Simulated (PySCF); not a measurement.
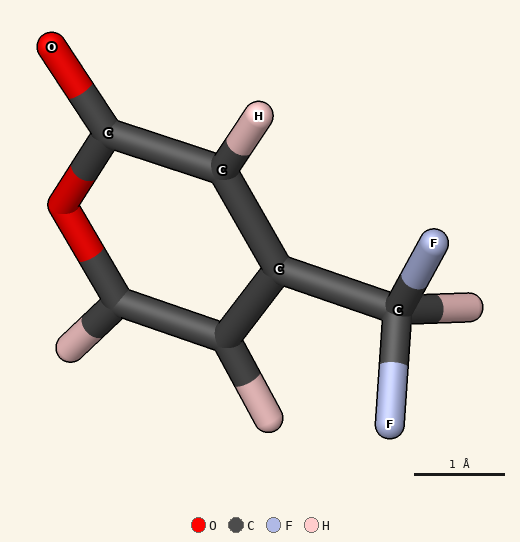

*The input geometry (stick view, seen at a tilt).*

Bond lengths as drawn: C–C 1.35 to 1.51 Å, C–F 1.35 to 1.36 Å, C–H 1.08 to 1.10 Å and C–O 1.20 to 1.39 Å.

# C$_{6}$H$_{4}$F$_{2}$O$_{2}$: NMR shielding calculation

- system: C$_{6}$H$_{4}$F$_{2}$O$_{2}$, SMILES O=c1cc(C(F)F)cco1
- method: GIAO LDA/3-21G NMR shielding, non-relativistic, gas phase (PySCF 2.14.0)

Some settings of this run were made unusual or wrong on purpose. The geometry comes from this level: GFN2-xTB.

### Input file
```
{"job": {"kind": "nmr", "xc": "LDA", "basis": "3-21G", "pop": false, "scf": {"aux": "def2-universal-jfit", "max_cycle": 58}}, "charge": 0, "multiplicity": 1}
O      2.660632    -1.618479     0.752286
C      1.817687    -0.831023     0.421731
C      0.387373    -1.077378     0.367223
C     -0.471990    -0.113341    -0.032812
C     -1.961779    -0.339088    -0.107207
F     -2.617808     0.581378     0.643356
F     -2.318331    -1.549813     0.366007
C      0.023167     1.175379    -0.399863
C      1.355154     1.373996    -0.327754
O      2.221195     0.442296     0.049880
H      0.058138    -2.060437     0.663694
H     -2.341899    -0.252026    -1.140117
H     -0.649023     1.957982    -0.703114
H      1.836805     2.310080    -0.575477
```

The first line tells a small driver script what to run in PySCF; the rest is the geometry in Å.

Launch command:
```bash
OMP_NUM_THREADS=1 python <driver script> task.json out
```

### Log
```
final grid: 134360 points
cycle   1  E = -573.3398676222  dE =  1.663e+00  |g| = 1.120e+00  |ddm| = 4.400e+00
cycle   2  E = -569.9753070682  dE =  3.365e+00  |g| = 3.140e+00  |ddm| = 4.224e+00
cycle   3  E = -573.1394376879  dE = -3.164e+00  |g| = 1.304e+00  |ddm| = 3.970e+00
cycle   4  E = -573.5388318761  dE = -3.994e-01  |g| = 4.420e-01  |ddm| = 1.045e+00
cycle   5  E = -573.5639170560  dE = -2.509e-02  |g| = 3.212e-01  |ddm| = 5.867e-01
cycle   6  E = -573.5876144922  dE = -2.370e-02  |g| = 1.226e-01  |ddm| = 4.185e-01
cycle   7  E = -573.5900730443  dE = -2.459e-03  |g| = 7.236e-02  |ddm| = 2.021e-01
cycle   8  E = -573.5910812150  dE = -1.008e-03  |g| = 3.150e-02  |ddm| = 9.090e-02
cycle   9  E = -573.5913023445  dE = -2.211e-04  |g| = 1.196e-02  |ddm| = 4.266e-02
cycle  10  E = -573.5913253871  dE = -2.304e-05  |g| = 5.981e-03  |ddm| = 1.207e-02
cycle  11  E = -573.5913345505  dE = -9.163e-06  |g| = 1.059e-03  |ddm| = 9.635e-03
cycle  12  E = -573.5913348075  dE = -2.570e-07  |g| = 4.427e-04  |ddm| = 1.506e-03
cycle  13  E = -573.5913348393  dE = -3.184e-08  |g| = 2.632e-04  |ddm| = 7.228e-04
cycle  14  E = -573.5913348553  dE = -1.600e-08  |g| = 2.535e-05  |ddm| = 2.842e-04
cycle  15  E = -573.5913348554  dE = -1.271e-10  |g| = 9.775e-06  |ddm| = 3.413e-05
converged SCF energy = -573.5913348554

GIAO shielding tensors (ppm)
atom      isotropic    diamagn.    paramagn.     s11        s22        s33       span
  0 O      -50.086     398.342    -448.428   -306.325   -147.671    303.739    610.064
  1 C       68.586     244.362    -175.777    -19.962    101.293    124.425    144.387
  2 C      102.661     251.614    -148.953     28.852    103.636    175.497    146.646
  3 C       74.113     252.406    -178.294     -7.582     62.375    167.545    175.127
  4 C       93.361     238.846    -145.485     69.235     95.842    115.007     45.771
  5 F      324.228     466.964    -142.736    246.168    308.681    417.836    171.668
  6 F      343.944     468.436    -124.491    281.819    337.795    412.219    130.401
  7 C      111.085     253.120    -142.035     26.817    112.344    194.094    167.277
  8 C       66.784     249.834    -183.051     -9.695     73.227    136.818    146.512
  9 O       69.003     409.555    -340.552   -135.990     34.038    308.962    444.952
 10 H       26.303      30.976      -4.673     22.904     25.710     30.295      7.392
 11 H       25.423      25.871      -0.448     22.397     23.928     29.945      7.548
 12 H       26.647      29.804      -3.157     25.152     25.989     28.801      3.650
 13 H       24.577      27.396      -2.820     21.177     25.267     27.287      6.111
```

### What the run reported

- outcome: converged
- total energy: −573.591335 hartree
- HOMO: −6.09 eV
- LUMO: −2.76 eV
- dipole moment: 3.90 D
- isotropic shielding, O: −50.1 to 69.0 ppm
- isotropic shielding, C: 66.8 to 111.1 ppm
- isotropic shielding, F: 324.2 to 343.9 ppm
- isotropic shielding, H: 24.6 to 26.6 ppm
- hardware: 1 CPU thread, shared host
- wall time: 8.1 s
- peak memory: 0.42 GiB

Some settings of this run were drawn to be unusual or wrong. It converged; results that depend on the unusual settings are not reference values.

Hardware: one thread of Intel Xeon Platinum 8488C. The machine was shared with other jobs.
